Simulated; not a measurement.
## Run report: HfNH4ClO2, molecular dynamics (part 1 of 4)

The run: molecular dynamics of HfNH4ClO2. Method and program: RHF/def2-SVP.

It belongs to a series of runs on one base structure; here: dynamics from the start.

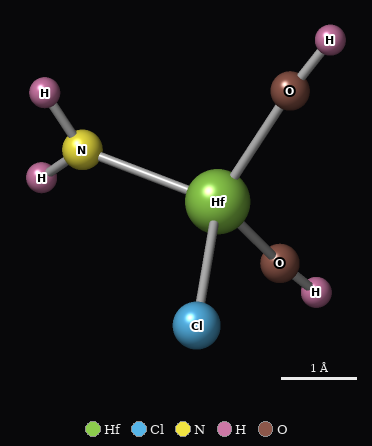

The input geometry (ball-and-stick view, seen at a tilt). Sticks mark near contacts. Bond lengths as drawn: Cl–Hf 2.42 Å, Hf–N 2.04 Å, Hf–O 1.93 Å, H–N 1.01 Å and H–O 0.94 Å.

## Key numbers

| quantity | value |
| --- | --- |
| outcome | finished |
| mean temperature over the second half | 195 K |
| trajectory | 100 steps, 50 fs |
| ensemble | nve |
| temperature in the input | 400.0 K |
| time step | 0.5 fs |
| potential energy (last step) | −19413.5199 eV |
| mean-field energy (last step) | −19413.5199 eV |
| largest force (length of the vector) (last step) | 1.741 eV/Å |
| hardware | 1 thread of Arm Neoverse V1, 24 GiB of memory available, shared host |
| wall time | 5.1 min |
| peak memory | 0.23 GiB |

## Remarks

So short a trajectory is not equilibrated.

## Input
```yaml
crystal:
  periodic: [false, false, false]
  atoms:
    - { symbol: Hf, position_ang: [-0.046589, -0.05268, 0.112017] }
    - { symbol: Cl, position_ang: [0.077849, 0.240704, 2.515386] }
    - { symbol: "N", position_ang: [1.826411, -0.017686, -0.704457] }
    - { symbol: H, position_ang: [2.436157, -0.808768, -0.821405] }
    - { symbol: H, position_ang: [2.303294, 0.797205, -1.050441] }
    - { symbol: O, position_ang: [-1.023576, 1.427021, -0.643293] }
    - { symbol: H, position_ang: [-1.577102, 2.100682, -0.991028] }
    - { symbol: O, position_ang: [-0.807764, -1.785554, -0.25024] }
    - { symbol: H, position_ang: [-1.249481, -2.597323, -0.414439] }
basis:
  gaussian: { orbitals: def2-SVP }
hamiltonian:
  xc: hf
md:
  timestep: 0.5
  n_steps: 100
  ensemble: nve
  temperature: 400.0
  initial_velocities: maxwell_boltzmann
  seed: 135775
```

Launch command:
```bash
dft run input.yaml --threads 1 --pin off --max-ram 2048MiB --backend cpu --events-out ev --progress --plain --runs-dir out
```

## Log
```
Engine: dft, aarch64-unknown-linux-gnu
Functional definition: HF
  exchange = exact_x
  correlation = 0
1168 factors; integrals over basis functions are off by at most 2.8e-4 eV
mean field evaluation 1: about -19406.6378 eV, gradient 6.0e1 eV
mean field evaluation 2: about -19406.7348 eV, gradient 6.0e1 eV
mean field evaluation 4: about -19413.6409 eV, gradient 3.1e0 eV
mean field evaluation 8: about -19413.6999 eV, gradient 3.0e-1 eV
mean field -19413.70016633 eV, -713.4403220340 hartree, gradient 8.8e-5 eV, S^2 0.000000; 0 other end points of the search recorded, 0 dependent functions left out
the calculation of the forces begins
reference -19413.70016633 eV, -713.4403220340 hartree; 28, 28 occupied and 84, 84 virtual orbitals, 1168 factors
md step     0: t =     0.00 fs  T =   400.0 K  F+E_penalty+E_count = -19413.70016633 eV  E_kin = 0.361928 eV  conserved = -19413.33823833 eV  (38 SCF iters)
these checks for a lower state are left out or cut short: starts, cluster_reference, orbital_swaps, neighbouring_geometries, increment
1168 factors; integrals over basis functions are off by at most 2.8e-4 eV
mean field evaluation 16: about -19413.6905 eV, gradient 1.0e0 eV
mean field -19413.69283795 eV, -713.4400527210 hartree, gradient 1.1e-5 eV, S^2 0.000000; 0 other end points of the search recorded, 0 dependent functions left out
the calculation of the forces begins
reference -19413.69283795 eV, -713.4400527210 hartree; 28, 28 occupied and 84, 84 virtual orbitals, 1168 factors
md step     1: t =     0.50 fs  T =   392.2 K  F+E_penalty+E_count = -19413.69283795 eV  E_kin = 0.354849 eV  conserved = -19413.33798902 eV  (40 SCF iters)
[... from here on the SCF iterations and repeated set-up lines of each step are left out, up to the last step ...]
md step     2: t =     1.00 fs  T =   372.8 K  F+E_penalty+E_count = -19413.67466292 eV  E_kin = 0.337301 eV  conserved = -19413.33736205 eV  (41 SCF iters)
md step     3: t =     1.50 fs  T =   352.0 K  F+E_penalty+E_count = -19413.65525015 eV  E_kin = 0.318535 eV  conserved = -19413.33671494 eV  (40 SCF iters)
md step     4: t =     2.00 fs  T =   340.5 K  F+E_penalty+E_count = -19413.64450002 eV  E_kin = 0.308077 eV  conserved = -19413.33642342 eV  (40 SCF iters)
md step     5: t =     2.50 fs  T =   342.9 K  F+E_penalty+E_count = -19413.64690505 eV  E_kin = 0.310259 eV  conserved = -19413.33664618 eV  (40 SCF iters)
md step     6: t =     3.00 fs  T =   355.8 K  F+E_penalty+E_count = -19413.65912520 eV  E_kin = 0.321894 eV  conserved = -19413.33723113 eV  (39 SCF iters)
md step     7: t =     3.50 fs  T =   369.6 K  F+E_penalty+E_count = -19413.67223011 eV  E_kin = 0.334394 eV  conserved = -19413.33783650 eV  (40 SCF iters)
md step     8: t =     4.00 fs  T =   374.4 K  F+E_penalty+E_count = -19413.67688618 eV  E_kin = 0.338746 eV  conserved = -19413.33813995 eV  (39 SCF iters)
md step     9: t =     4.50 fs  T =   365.1 K  F+E_penalty+E_count = -19413.66835877 eV  E_kin = 0.330371 eV  conserved = -19413.33798807 eV  (39 SCF iters)
md step    10: t =     5.00 fs  T =   344.2 K  F+E_penalty+E_count = -19413.64893112 eV  E_kin = 0.311473 eV  conserved = -19413.33745833 eV  (39 SCF iters)
md step    11: t =     5.50 fs  T =   320.3 K  F+E_penalty+E_count = -19413.62669619 eV  E_kin = 0.289857 eV  conserved = -19413.33683937 eV  (39 SCF iters)
md step    12: t =     6.00 fs  T =   303.5 K  F+E_penalty+E_count = -19413.61111064 eV  E_kin = 0.274624 eV  conserved = -19413.33648680 eV  (41 SCF iters)
md step    13: t =     6.50 fs  T =   299.5 K  F+E_penalty+E_count = -19413.60760036 eV  E_kin = 0.271009 eV  conserved = -19413.33659111 eV  (41 SCF iters)
md step    14: t =     7.00 fs  T =   306.8 K  F+E_penalty+E_count = -19413.61466596 eV  E_kin = 0.277614 eV  conserved = -19413.33705182 eV  (41 SCF iters)
md step    15: t =     7.50 fs  T =   318.0 K  F+E_penalty+E_count = -19413.62532030 eV  E_kin = 0.287734 eV  conserved = -19413.33758617 eV  (41 SCF iters)
md step    16: t =     8.00 fs  T =   324.3 K  F+E_penalty+E_count = -19413.63133885 eV  E_kin = 0.293403 eV  conserved = -19413.33793602 eV  (41 SCF iters)
md step    17: t =     8.50 fs  T =   319.8 K  F+E_penalty+E_count = -19413.62729831 eV  E_kin = 0.289324 eV  conserved = -19413.33797393 eV  (41 SCF iters)
md step    18: t =     9.00 fs  T =   303.9 K  F+E_penalty+E_count = -19413.61266972 eV  E_kin = 0.274973 eV  conserved = -19413.33769694 eV  (39 SCF iters)
md step    19: t =     9.50 fs  T =   281.4 K  F+E_penalty+E_count = -19413.59186842 eV  E_kin = 0.254657 eV  conserved = -19413.33721171 eV  (41 SCF iters)
md step    20: t =    10.00 fs  T =   260.5 K  F+E_penalty+E_count = -19413.57246146 eV  E_kin = 0.235721 eV  conserved = -19413.33674020 eV  (42 SCF iters)
md step    21: t =    10.50 fs  T =   248.8 K  F+E_penalty+E_count = -19413.56163334 eV  E_kin = 0.225075 eV  conserved = -19413.33655854 eV  (41 SCF iters)
md step    22: t =    11.00 fs  T =   248.9 K  F+E_penalty+E_count = -19413.56202490 eV  E_kin = 0.225208 eV  conserved = -19413.33681730 eV  (41 SCF iters)
md step    23: t =    11.50 fs  T =   256.7 K  F+E_penalty+E_count = -19413.56961077 eV  E_kin = 0.232232 eV  conserved = -19413.33737897 eV  (40 SCF iters)
md step    24: t =    12.00 fs  T =   263.0 K  F+E_penalty+E_count = -19413.57586853 eV  E_kin = 0.237995 eV  conserved = -19413.33787391 eV  (39 SCF iters)
md step    25: t =    12.50 fs  T =   260.1 K  F+E_penalty+E_count = -19413.57331831 eV  E_kin = 0.235347 eV  conserved = -19413.33797154 eV  (39 SCF iters)
md step    26: t =    13.00 fs  T =   246.3 K  F+E_penalty+E_count = -19413.56044752 eV  E_kin = 0.222815 eV  conserved = -19413.33763280 eV  (39 SCF iters)
md step    27: t =    13.50 fs  T =   226.8 K  F+E_penalty+E_count = -19413.54231202 eV  E_kin = 0.205186 eV  conserved = -19413.33712565 eV  (39 SCF iters)
md step    28: t =    14.00 fs  T =   209.8 K  F+E_penalty+E_count = -19413.52658237 eV  E_kin = 0.189791 eV  conserved = -19413.33679133 eV  (41 SCF iters)
md step    29: t =    14.50 fs  T =   200.8 K  F+E_penalty+E_count = -19413.51845001 eV  E_kin = 0.181673 eV  conserved = -19413.33677677 eV  (41 SCF iters)
md step    30: t =    15.00 fs  T =   200.4 K  F+E_penalty+E_count = -19413.51831545 eV  E_kin = 0.181334 eV  conserved = -19413.33698110 eV  (41 SCF iters)
md step    31: t =    15.50 fs  T =   205.5 K  F+E_penalty+E_count = -19413.52313004 eV  E_kin = 0.185909 eV  conserved = -19413.33722085 eV  (41 SCF iters)
md step    32: t =    16.00 fs  T =   211.9 K  F+E_penalty+E_count = -19413.52910505 eV  E_kin = 0.191712 eV  conserved = -19413.33739323 eV  (41 SCF iters)
md step    33: t =    16.50 fs  T =   216.5 K  F+E_penalty+E_count = -19413.53339328 eV  E_kin = 0.195902 eV  conserved = -19413.33749104 eV  (41 SCF iters)
md step    34: t =    17.00 fs  T =   217.5 K  F+E_penalty+E_count = -19413.53436922 eV  E_kin = 0.196842 eV  conserved = -19413.33752750 eV  (41 SCF iters)
md step    35: t =    17.50 fs  T =   214.4 K  F+E_penalty+E_count = -19413.53150510 eV  E_kin = 0.194019 eV  conserved = -19413.33748577 eV  (41 SCF iters)
md step    36: t =    18.00 fs  T =   208.0 K  F+E_penalty+E_count = -19413.52557216 eV  E_kin = 0.188227 eV  conserved = -19413.33734523 eV  (41 SCF iters)
md step    37: t =    18.50 fs  T =   200.8 K  F+E_penalty+E_count = -19413.51881839 eV  E_kin = 0.181668 eV  conserved = -19413.33715068 eV  (41 SCF iters)
md step    38: t =    19.00 fs  T =   195.8 K  F+E_penalty+E_count = -19413.51418886 eV  E_kin = 0.177158 eV  conserved = -19413.33703098 eV  (39 SCF iters)
md step    39: t =    19.50 fs  T =   194.9 K  F+E_penalty+E_count = -19413.51343070 eV  E_kin = 0.176334 eV  conserved = -19413.33709654 eV  (41 SCF iters)
md step    40: t =    20.00 fs  T =   197.0 K  F+E_penalty+E_count = -19413.51557719 eV  E_kin = 0.178276 eV  conserved = -19413.33730169 eV  (41 SCF iters)
md step    41: t =    20.50 fs  T =   199.1 K  F+E_penalty+E_count = -19413.51765900 eV  E_kin = 0.180193 eV  conserved = -19413.33746636 eV  (41 SCF iters)
md step    42: t =    21.00 fs  T =   198.7 K  F+E_penalty+E_count = -19413.51725490 eV  E_kin = 0.179784 eV  conserved = -19413.33747094 eV  (41 SCF iters)
md step    43: t =    21.50 fs  T =   195.4 K  F+E_penalty+E_count = -19413.51417069 eV  E_kin = 0.176791 eV  conserved = -19413.33737978 eV  (41 SCF iters)
md step    44: t =    22.00 fs  T =   190.4 K  F+E_penalty+E_count = -19413.50957569 eV  E_kin = 0.172250 eV  conserved = -19413.33732556 eV  (41 SCF iters)
md step    45: t =    22.50 fs  T =   184.4 K  F+E_penalty+E_count = -19413.50417628 eV  E_kin = 0.166847 eV  conserved = -19413.33732961 eV  (41 SCF iters)
md step    46: t =    23.00 fs  T =   177.5 K  F+E_penalty+E_count = -19413.49790349 eV  E_kin = 0.160602 eV  conserved = -19413.33730123 eV  (41 SCF iters)
md step    47: t =    23.50 fs  T =   170.2 K  F+E_penalty+E_count = -19413.49117519 eV  E_kin = 0.153996 eV  conserved = -19413.33717895 eV  (41 SCF iters)
md step    48: t =    24.00 fs  T =   164.4 K  F+E_penalty+E_count = -19413.48577881 eV  E_kin = 0.148766 eV  conserved = -19413.33701311 eV  (41 SCF iters)
md step    49: t =    24.50 fs  T =   162.7 K  F+E_penalty+E_count = -19413.48414433 eV  E_kin = 0.147223 eV  conserved = -19413.33692105 eV  (41 SCF iters)
md step    50: t =    25.00 fs  T =   166.5 K  F+E_penalty+E_count = -19413.48760056 eV  E_kin = 0.150607 eV  conserved = -19413.33699317 eV  (41 SCF iters)
md step    51: t =    25.50 fs  T =   174.4 K  F+E_penalty+E_count = -19413.49501445 eV  E_kin = 0.157787 eV  conserved = -19413.33722787 eV  (41 SCF iters)
md step    52: t =    26.00 fs  T =   182.7 K  F+E_penalty+E_count = -19413.50282543 eV  E_kin = 0.165303 eV  conserved = -19413.33752209 eV  (41 SCF iters)
md step    53: t =    26.50 fs  T =   186.7 K  F+E_penalty+E_count = -19413.50664090 eV  E_kin = 0.168927 eV  conserved = -19413.33771417 eV  (41 SCF iters)
md step    54: t =    27.00 fs  T =   183.5 K  F+E_penalty+E_count = -19413.50370507 eV  E_kin = 0.166033 eV  conserved = -19413.33767223 eV  (40 SCF iters)
md step    55: t =    27.50 fs  T =   174.0 K  F+E_penalty+E_count = -19413.49486599 eV  E_kin = 0.157476 eV  conserved = -19413.33739022 eV  (40 SCF iters)
md step    56: t =    28.00 fs  T =   163.1 K  F+E_penalty+E_count = -19413.48460600 eV  E_kin = 0.147588 eV  conserved = -19413.33701813 eV  (41 SCF iters)
md step    57: t =    28.50 fs  T =   156.9 K  F+E_penalty+E_count = -19413.47872747 eV  E_kin = 0.141947 eV  conserved = -19413.33678010 eV  (40 SCF iters)
md step    58: t =    29.00 fs  T =   159.2 K  F+E_penalty+E_count = -19413.48092132 eV  E_kin = 0.144086 eV  conserved = -19413.33683519 eV  (39 SCF iters)
md step    59: t =    29.50 fs  T =   169.3 K  F+E_penalty+E_count = -19413.49031842 eV  E_kin = 0.153143 eV  conserved = -19413.33717565 eV  (41 SCF iters)
md step    60: t =    30.00 fs  T =   181.2 K  F+E_penalty+E_count = -19413.50161072 eV  E_kin = 0.163995 eV  conserved = -19413.33761593 eV  (41 SCF iters)
md step    61: t =    30.50 fs  T =   187.9 K  F+E_penalty+E_count = -19413.50791204 eV  E_kin = 0.170019 eV  conserved = -19413.33789280 eV  (41 SCF iters)
md step    62: t =    31.00 fs  T =   184.5 K  F+E_penalty+E_count = -19413.50479922 eV  E_kin = 0.166964 eV  conserved = -19413.33783524 eV  (41 SCF iters)
md step    63: t =    31.50 fs  T =   171.9 K  F+E_penalty+E_count = -19413.49297489 eV  E_kin = 0.155502 eV  conserved = -19413.33747302 eV  (41 SCF iters)
md step    64: t =    32.00 fs  T =   155.7 K  F+E_penalty+E_count = -19413.47790306 eV  E_kin = 0.140905 eV  conserved = -19413.33699780 eV  (41 SCF iters)
md step    65: t =    32.50 fs  T =   144.0 K  F+E_penalty+E_count = -19413.46690409 eV  E_kin = 0.130263 eV  conserved = -19413.33664067 eV  (40 SCF iters)
md step    66: t =    33.00 fs  T =   142.6 K  F+E_penalty+E_count = -19413.46555196 eV  E_kin = 0.128990 eV  conserved = -19413.33656226 eV  (40 SCF iters)
md step    67: t =    33.50 fs  T =   152.9 K  F+E_penalty+E_count = -19413.47510523 eV  E_kin = 0.138303 eV  conserved = -19413.33680221 eV  (40 SCF iters)
md step    68: t =    34.00 fs  T =   170.8 K  F+E_penalty+E_count = -19413.49185357 eV  E_kin = 0.154581 eV  conserved = -19413.33727230 eV  (40 SCF iters)
md step    69: t =    34.50 fs  T =   188.7 K  F+E_penalty+E_count = -19413.50853741 eV  E_kin = 0.170764 eV  conserved = -19413.33777381 eV  (39 SCF iters)
md step    70: t =    35.00 fs  T =   198.4 K  F+E_penalty+E_count = -19413.51752214 eV  E_kin = 0.179473 eV  conserved = -19413.33804902 eV  (39 SCF iters)
md step    71: t =    35.50 fs  T =   195.5 K  F+E_penalty+E_count = -19413.51480671 eV  E_kin = 0.176911 eV  conserved = -19413.33789532 eV  (39 SCF iters)
md step    72: t =    36.00 fs  T =   183.1 K  F+E_penalty+E_count = -19413.50301489 eV  E_kin = 0.165687 eV  conserved = -19413.33732769 eV  (39 SCF iters)
md step    73: t =    36.50 fs  T =   170.5 K  F+E_penalty+E_count = -19413.49095044 eV  E_kin = 0.154285 eV  conserved = -19413.33666573 eV  (40 SCF iters)
md step    74: t =    37.00 fs  T =   168.3 K  F+E_penalty+E_count = -19413.48863731 eV  E_kin = 0.152264 eV  conserved = -19413.33637345 eV  (40 SCF iters)
md step    75: t =    37.50 fs  T =   180.9 K  F+E_penalty+E_count = -19413.50040711 eV  E_kin = 0.163717 eV  conserved = -19413.33669030 eV  (40 SCF iters)
md step    76: t =    38.00 fs  T =   203.4 K  F+E_penalty+E_count = -19413.52141567 eV  E_kin = 0.184013 eV  conserved = -19413.33740269 eV  (40 SCF iters)
md step    77: t =    38.50 fs  T =   224.1 K  F+E_penalty+E_count = -19413.54081470 eV  E_kin = 0.202789 eV  conserved = -19413.33802546 eV  (40 SCF iters)
md step    78: t =    39.00 fs  T =   233.0 K  F+E_penalty+E_count = -19413.54898080 eV  E_kin = 0.210786 eV  conserved = -19413.33819468 eV  (39 SCF iters)
md step    79: t =    39.50 fs  T =   226.8 K  F+E_penalty+E_count = -19413.54310674 eV  E_kin = 0.205226 eV  conserved = -19413.33788036 eV  (40 SCF iters)
md step    80: t =    40.00 fs  T =   210.6 K  F+E_penalty+E_count = -19413.52786058 eV  E_kin = 0.190548 eV  conserved = -19413.33731239 eV  (40 SCF iters)
md step    81: t =    40.50 fs  T =   193.6 K  F+E_penalty+E_count = -19413.51199068 eV  E_kin = 0.175202 eV  conserved = -19413.33678822 eV  (40 SCF iters)
md step    82: t =    41.00 fs  T =   184.8 K  F+E_penalty+E_count = -19413.50370443 eV  E_kin = 0.167177 eV  conserved = -19413.33652746 eV  (40 SCF iters)
md step    83: t =    41.50 fs  T =   188.5 K  F+E_penalty+E_count = -19413.50713787 eV  E_kin = 0.170524 eV  conserved = -19413.33661420 eV  (40 SCF iters)
md step    84: t =    42.00 fs  T =   203.3 K  F+E_penalty+E_count = -19413.52094746 eV  E_kin = 0.183951 eV  conserved = -19413.33699619 eV  (40 SCF iters)
md step    85: t =    42.50 fs  T =   222.8 K  F+E_penalty+E_count = -19413.53912189 eV  E_kin = 0.201614 eV  conserved = -19413.33750778 eV  (40 SCF iters)
md step    86: t =    43.00 fs  T =   238.4 K  F+E_penalty+E_count = -19413.55364212 eV  E_kin = 0.215729 eV  conserved = -19413.33791337 eV  (39 SCF iters)
md step    87: t =    43.50 fs  T =   243.4 K  F+E_penalty+E_count = -19413.55821682 eV  E_kin = 0.220224 eV  conserved = -19413.33799265 eV  (39 SCF iters)
md step    88: t =    44.00 fs  T =   236.5 K  F+E_penalty+E_count = -19413.55166940 eV  E_kin = 0.214000 eV  conserved = -19413.33766986 eV  (39 SCF iters)
md step    89: t =    44.50 fs  T =   223.1 K  F+E_penalty+E_count = -19413.53899446 eV  E_kin = 0.201883 eV  conserved = -19413.33711129 eV  (40 SCF iters)
md step    90: t =    45.00 fs  T =   212.3 K  F+E_penalty+E_count = -19413.52873714 eV  E_kin = 0.192073 eV  conserved = -19413.33666407 eV  (40 SCF iters)
md step    91: t =    45.50 fs  T =   211.2 K  F+E_penalty+E_count = -19413.52774154 eV  E_kin = 0.191120 eV  conserved = -19413.33662116 eV  (40 SCF iters)
md step    92: t =    46.00 fs  T =   220.8 K  F+E_penalty+E_count = -19413.53677020 eV  E_kin = 0.199770 eV  conserved = -19413.33699976 eV  (40 SCF iters)
md step    93: t =    46.50 fs  T =   235.1 K  F+E_penalty+E_count = -19413.55022462 eV  E_kin = 0.212686 eV  conserved = -19413.33753908 eV  (40 SCF iters)
md step    94: t =    47.00 fs  T =   245.5 K  F+E_penalty+E_count = -19413.56001597 eV  E_kin = 0.222110 eV  conserved = -19413.33790606 eV  (40 SCF iters)
md step    95: t =    47.50 fs  T =   246.1 K  F+E_penalty+E_count = -19413.56057890 eV  E_kin = 0.222661 eV  conserved = -19413.33791807 eV  (38 SCF iters)
md step    96: t =    48.00 fs  T =   236.6 K  F+E_penalty+E_count = -19413.55169978 eV  E_kin = 0.214079 eV  conserved = -19413.33762045 eV  (40 SCF iters)
md step    97: t =    48.50 fs  T =   221.8 K  F+E_penalty+E_count = -19413.53791086 eV  E_kin = 0.200700 eV  conserved = -19413.33721072 eV  (40 SCF iters)
md step    98: t =    49.00 fs  T =   208.4 K  F+E_penalty+E_count = -19413.52550294 eV  E_kin = 0.188597 eV  conserved = -19413.33690593 eV  (39 SCF iters)
md step    99: t =    49.50 fs  T =   201.5 K  F+E_penalty+E_count = -19413.51916396 eV  E_kin = 0.182326 eV  conserved = -19413.33683807 eV  (40 SCF iters)
these checks for a lower state are left out or cut short: starts, cluster_reference, orbital_swaps, neighbouring_geometries, increment
1168 factors; integrals over basis functions are off by at most 7.2e-4 eV
mean field -19413.51990121 eV, -713.4336974132 hartree, gradient 1.1e-5 eV, S^2 0.000000; 0 other end points of the search recorded, 0 dependent functions left out
the calculation of the forces begins
reference -19413.51990121 eV, -713.4336974132 hartree; 28, 28 occupied and 84, 84 virtual orbitals, 1168 factors
1168 factors; integrals over basis functions are off by at most 7.2e-4 eV
mean field evaluation 992: about -19406.5768 eV, gradient 6.0e1 eV
mean field -19413.51990121 eV, -713.4336974132 hartree, gradient 1.1e-5 eV, S^2 0.000000; 1 other end points of the search recorded, 0 dependent functions left out
the calculation of the forces begins
reference -19413.51990121 eV, -713.4336974132 hartree; 28, 28 occupied and 84, 84 virtual orbitals, 1168 factors
md step   100: t =    50.00 fs  T =   202.1 K  F+E_penalty+E_count = -19413.51990121 eV  E_kin = 0.182893 eV  conserved = -19413.33700820 eV  (39 SCF iters)
```

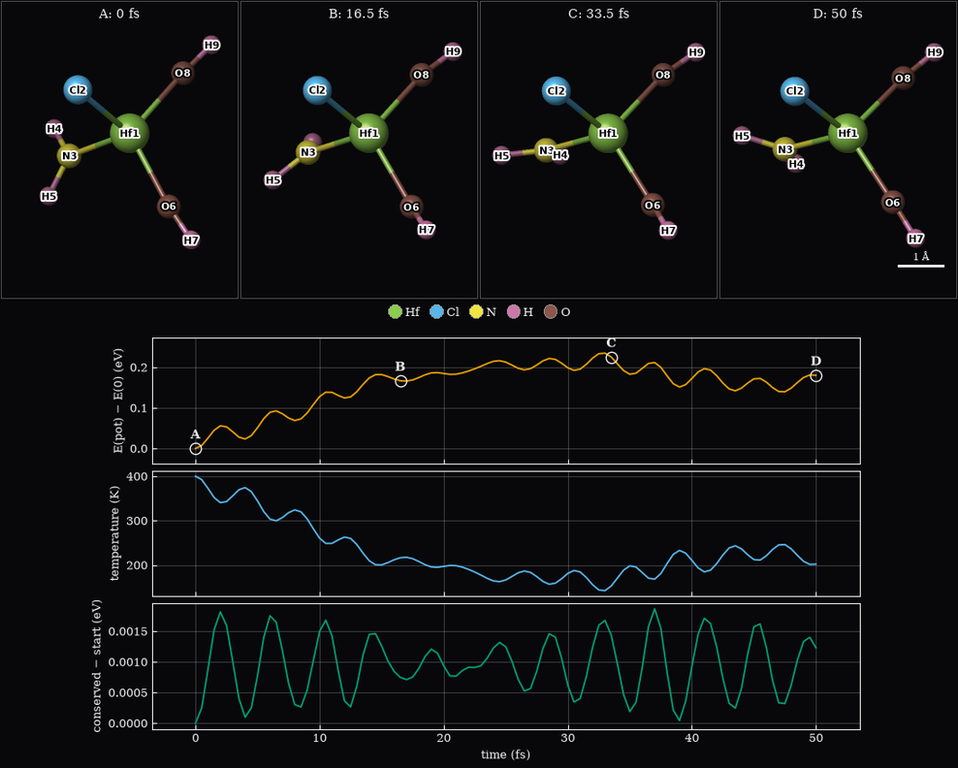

Frames of the molecular dynamics (ball-and-stick, seen at a tilt) above the curves, on which the letters mark them. The trajectory kept here has 101 frames over 50 fs. The temperature starts at 400 K, ranges from 143 to 400 K and averages 195 K over the second half. The potential energy ends 0.180 eV above its first value. The conserved quantity stays within 0.0019 eV. After an unweighted best fit of the last frame on the first, the root-mean-square displacement is 0.58 Å, and H5 has moved furthest (1.28 Å).
